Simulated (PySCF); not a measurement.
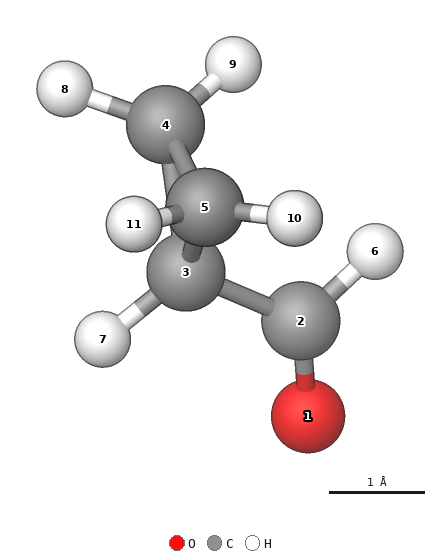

Figure 1. The structure (ball-and-stick view, seen at a tilt; atoms are numbered from 1 in the order of the input).

**NMR shielding calculation of C₄H₆O**

- system: C₄H₆O (cyclopropanecarboxaldehyde)
- method: GIAO B3LYP/pcSseg-1 NMR shielding, non-relativistic, gas phase (PySCF 2.14.0)

The geometry comes from this level: GFN2-xTB, MD frame at 10500 fs, 300 K. Figures and captions count atoms from 1; the log counts them from 0 in places.

### The input
```
{"job": {"kind": "nmr", "xc": "B3LYP", "basis": "pcSseg-1", "pop": false}, "charge": 0, "multiplicity": 1}
O     -0.499962     1.005209    -3.805054
C     -0.701237     0.882855    -2.600823
C     -1.250754    -0.309523    -1.903375
C     -2.147364    -0.143255    -0.615310
C     -0.747533    -0.594176    -0.530482
H     -0.710459     1.753719    -1.977415
H     -1.393406    -1.180190    -2.612633
H     -2.981222    -0.887389    -0.475528
H     -2.397794     0.854395    -0.346072
H      0.136770    -0.087803    -0.201869
H     -0.625612    -1.612538    -0.291981
```

The first line tells a small driver script what to run in PySCF; the rest is the geometry in Å.

Hardware: 1 CPU thread, shared host.

Run as:
```bash
OMP_NUM_THREADS=1 python <driver script> task.json out
```

### The program's output
```
coarse grid: 9152 points
cycle   1  E = -231.0012179750  dE =  7.123e-01  |g| = 8.084e-01  |ddm| = 2.877e+00
cycle   2  E = -230.4217944514  dE =  5.794e-01  |g| = 1.861e+00  |ddm| = 3.036e+00
cycle   3  E = -231.1254002578  dE = -7.036e-01  |g| = 1.768e-01  |ddm| = 2.531e+00
cycle   4  E = -231.1315276576  dE = -6.127e-03  |g| = 9.101e-02  |ddm| = 2.226e-01
cycle   5  E = -231.1334768505  dE = -1.949e-03  |g| = 1.528e-02  |ddm| = 8.041e-02
cycle   6  E = -231.1335244643  dE = -4.761e-05  |g| = 5.291e-03  |ddm| = 1.399e-02
cycle   7  E = -231.1335306102  dE = -6.146e-06  |g| = 1.205e-03  |ddm| = 6.620e-03
final grid: 88272 points
cycle   8  E = -231.1840232820  dE = -2.445e-05  |g| = 7.161e-03  |ddm| = 2.012e-02
cycle   9  E = -231.1839911608  dE =  3.212e-05  |g| = 1.459e-02  |ddm| = 1.547e-02
cycle  10  E = -231.1840336901  dE = -4.253e-05  |g| = 2.004e-03  |ddm| = 1.194e-02
cycle  11  E = -231.1840344885  dE = -7.984e-07  |g| = 2.195e-04  |ddm| = 1.675e-03
cycle  12  E = -231.1840344990  dE = -1.053e-08  |g| = 9.756e-05  |ddm| = 3.310e-04
cycle  13  E = -231.1840345012  dE = -2.160e-09  |g| = 1.748e-05  |ddm| = 8.543e-05
cycle  14  E = -231.1840345013  dE = -7.208e-11  |g| = 4.680e-06  |ddm| = 2.111e-05
```

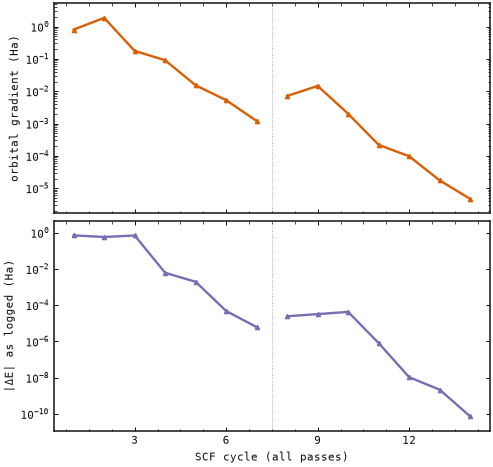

Figure 2. Convergence of the self-consistent field: orbital gradient and size of the energy change against the SCF cycle. The dotted line marks the change from a coarse to the final integration grid. The first 7 cycles use a coarse grid, the final grid takes over at cycle 8, and the field converges after 14 cycles in all.

```
converged SCF energy = -231.1840345013

GIAO shielding tensors (ppm)
atom      isotropic    diamagn.    paramagn.     s11        s22        s33       span
  0 O     -394.678     392.726    -787.404  -1021.322   -505.247    342.534   1363.856
  1 C      -31.948     246.165    -278.113   -136.465    -37.944     78.564    215.029
  2 C      148.683     257.420    -108.737     84.322    135.048    226.680    142.359
  3 C      169.501     253.196     -83.695    137.309    169.265    201.928     64.619
  4 C      174.685     245.900     -71.215    146.700    182.134    195.219     48.519
  5 H       23.124      30.323      -7.200     19.288     21.624     28.459      9.171
  6 H       28.869      29.502      -0.633     23.682     26.853     36.072     12.390
  7 H       29.469      28.128       1.340     24.212     25.860     38.334     14.122
  8 H       30.946      31.427      -0.481     25.643     27.721     39.475     13.832
  9 H       30.519      31.951      -1.433     25.842     27.015     38.699     12.856
 10 H       31.481      31.638      -0.157     26.215     27.406     40.822     14.606
```

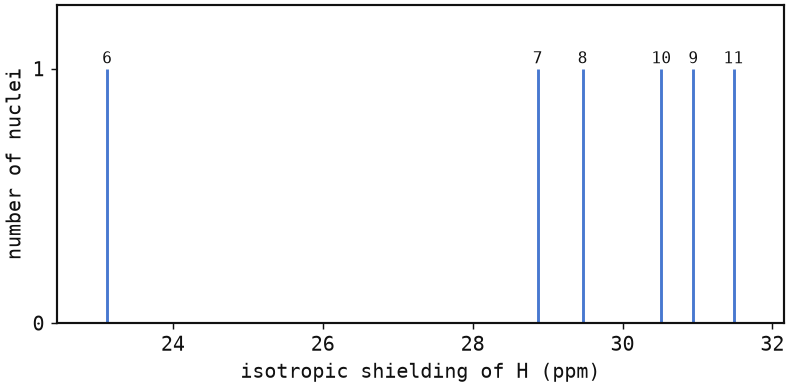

Figure 3. Isotropic shieldings of the hydrogen nuclei in this fixed geometry, labelled by atom number; shielding grows to the right, so chemical shift grows to the left. The least shielded is H6 (23.1 ppm), the most shielded H11 (31.5 ppm).

### Key numbers

- outcome: converged
- total energy: −231.184035 hartree
- HOMO: −7.10 eV
- LUMO: −1.09 eV
- dipole moment: 3.54 D
- isotropic shielding, O: −394.7 ppm
- isotropic shielding, C: −31.9 to 174.7 ppm
- isotropic shielding, H: 23.1 to 31.5 ppm
- wall time: 6.8 s
- peak memory: 0.53 GiB

Hardware: one thread of Arm Neoverse V1. The machine was shared with other jobs.
